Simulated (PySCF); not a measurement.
**C5H9ClO2: excited-state calculation**

- system: C5H9ClO2 (1-chloropropan-2-yl acetate)
- method: TDDFT PBE0/def2-SVPD, vertical, gas phase, core orbitals frozen in the response (PySCF 2.14.0)

The geometry comes from this level: GFN2-xTB. It belongs to a series of runs on one base structure; here: PBE0/def2-SVPD; 6 states.

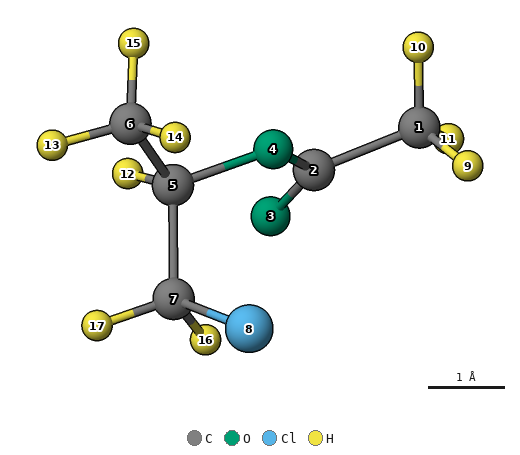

**Figure 1.** The structure as given in the input (ball-and-stick view, seen at a tilt; atoms are numbered from 1 in the order of the input). Bond lengths as drawn: C–C 1.50 to 1.53 Å, C–Cl 1.78 Å, C–H 1.09 to 1.10 Å and C–O 1.20 to 1.43 Å.

Results in brief:

```csv
quantity,value
outcome,converged
total energy,−805.707266 hartree
HOMO,−8.16 eV
LUMO,0.07 eV
dipole moment,1.69 D
mean polarisability,80.79 a.u.
lowest singlet excitation,5.94 eV
hardware,"1 CPU thread, shared host"
wall time,38 s
peak memory,0.92 GiB
```

Remarks:

Settings chosen away from the usual ones: PBE0/def2-SVPD; 6 states.

Input file:
```
{"job": {"kind": "uv", "xc": "PBE0", "basis": "def2-SVPD", "nstates": 6, "ntriplets": 2, "tda": false}, "charge": 0, "multiplicity": 1}
C      2.694602    -0.633147     0.038923
C      1.348768    -0.194711    -0.468837
O      1.033694    -0.101289    -1.625966
O      0.528424     0.088836     0.549243
C     -0.796508     0.517324     0.229476
C     -1.355618     1.224200     1.454169
C     -1.652925    -0.667727    -0.215253
Cl    -1.773094    -1.897521     1.066289
H      2.581210    -1.569439     0.580476
H      3.084658     0.110698     0.728494
H      3.374377    -0.769032    -0.796182
H     -0.736470     1.205721    -0.626840
H     -2.340944     1.623731     1.233210
H     -1.428272     0.523060     2.280820
H     -0.696074     2.037600     1.742921
H     -1.208871    -1.151001    -1.085454
H     -2.663957    -0.335271    -0.445936
```

The first line tells a small driver script what to run in PySCF; the rest is the geometry in Å.

Launch command:
```bash
OMP_NUM_THREADS=1 python <driver script> task.json out
```

What the program printed:
```
coarse grid: 14808 points
cycle   1  E = -805.4491778608  dE =  1.021e+00  |g| = 8.665e-01  |ddm| = 5.897e+00
cycle   2  E = -805.1603292141  dE =  2.888e-01  |g| = 1.515e+00  |ddm| = 2.791e+00
cycle   3  E = -805.5876129710  dE = -4.273e-01  |g| = 2.506e-01  |ddm| = 1.951e+00
cycle   4  E = -805.5993930381  dE = -1.178e-02  |g| = 7.743e-02  |ddm| = 3.258e-01
cycle   5  E = -805.6003633700  dE = -9.703e-04  |g| = 2.460e-02  |ddm| = 9.607e-02
cycle   6  E = -805.6004938383  dE = -1.305e-04  |g| = 3.938e-03  |ddm| = 3.735e-02
cycle   7  E = -805.6004971247  dE = -3.286e-06  |g| = 1.067e-03  |ddm| = 7.118e-03
final grid: 138552 points
cycle   8  E = -805.7072339485  dE = -3.793e-05  |g| = 1.255e-02  |ddm| = 1.282e-01
cycle   9  E = -805.7071952140  dE =  3.873e-05  |g| = 1.909e-02  |ddm| = 3.626e-02
cycle  10  E = -805.7072647753  dE = -6.956e-05  |g| = 2.137e-03  |ddm| = 2.072e-02
cycle  11  E = -805.7072656277  dE = -8.524e-07  |g| = 5.115e-04  |ddm| = 2.631e-03
cycle  12  E = -805.7072656745  dE = -4.684e-08  |g| = 1.512e-04  |ddm| = 7.153e-04
cycle  13  E = -805.7072656791  dE = -4.620e-09  |g| = 3.786e-05  |ddm| = 2.672e-04
cycle  14  E = -805.7072656795  dE = -3.442e-10  |g| = 8.424e-06  |ddm| = 9.018e-05
```

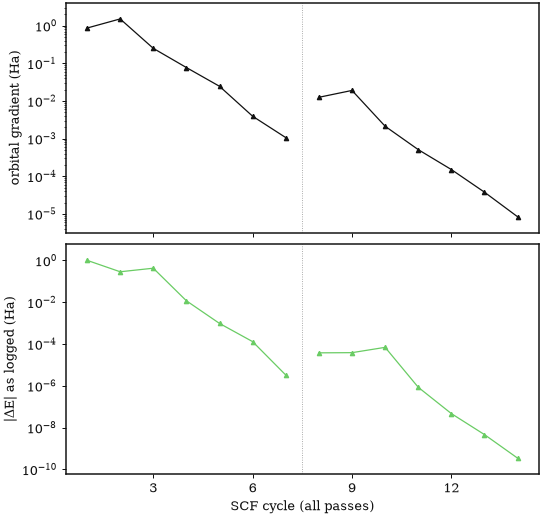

**Figure 2.** Convergence of the self-consistent field: orbital gradient and size of the energy change against the SCF cycle. The dotted line marks the change from a coarse to the final integration grid. The first 7 cycles use a coarse grid, the final grid takes over at cycle 8, and the field converges after 14 cycles in all.

```
converged SCF energy = -805.7072656795

Static polarisability (au): isotropic 80.788, principal 74.863 78.514 88.986

Singlet excitations
state   eV       nm        f      main configurations
  1   5.9406    208.7   0.00102   H->L 0.86, H-1->L 0.10
  2   7.3508    168.7   0.00077   H-1->L+2 0.28, H->L+2 0.20, H-1->L 0.18
  3   7.4700    166.0   0.01069   H-2->L+2 0.47, H-2->L 0.23, H-2->L+1 0.22
  4   7.5381    164.5   0.00835   H->L+1 0.69, H-1->L 0.15
  5   7.6609    161.8   0.04610   H-1->L 0.42, H->L+2 0.16, H-2->L 0.10
  6   7.7033    160.9   0.00078   H-2->L 0.62, H-1->L 0.12, H-2->L+1 0.10

Triplet excitations (Tamm-Dancoff, eV): 5.3877 6.1905
```

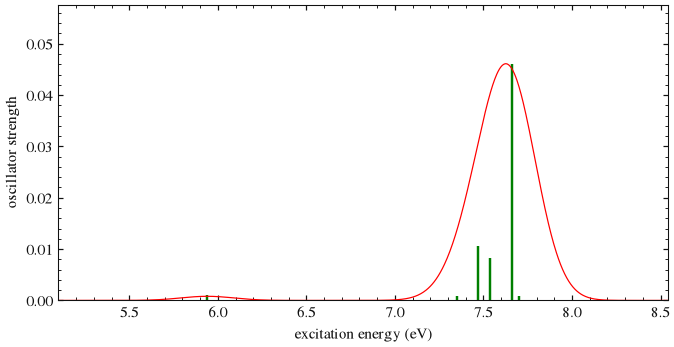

**Figure 3.** Computed excitations as sticks (degenerate states added up, dark ones marked on the axis), with a Gaussian envelope of 0.35 eV full width at half maximum, scaled to the tallest. Of the 6 states the lowest lies at 5.94 eV (f = 0.001); the strongest line is at 7.66 eV, or 162 nm (f = 0.046).

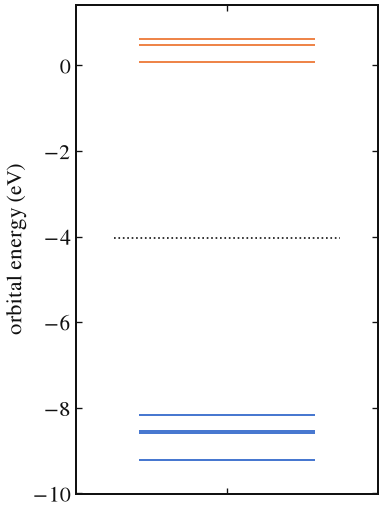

**Figure 4.** Orbital energies near the frontier; the dotted line parts filled from empty levels, and levels within 0.02 eV of each other stand side by side. Highest filled −8.16 eV, lowest empty 0.07 eV, 8.23 eV apart.

Hardware: one thread of Arm Neoverse V2. The machine was shared with other jobs.
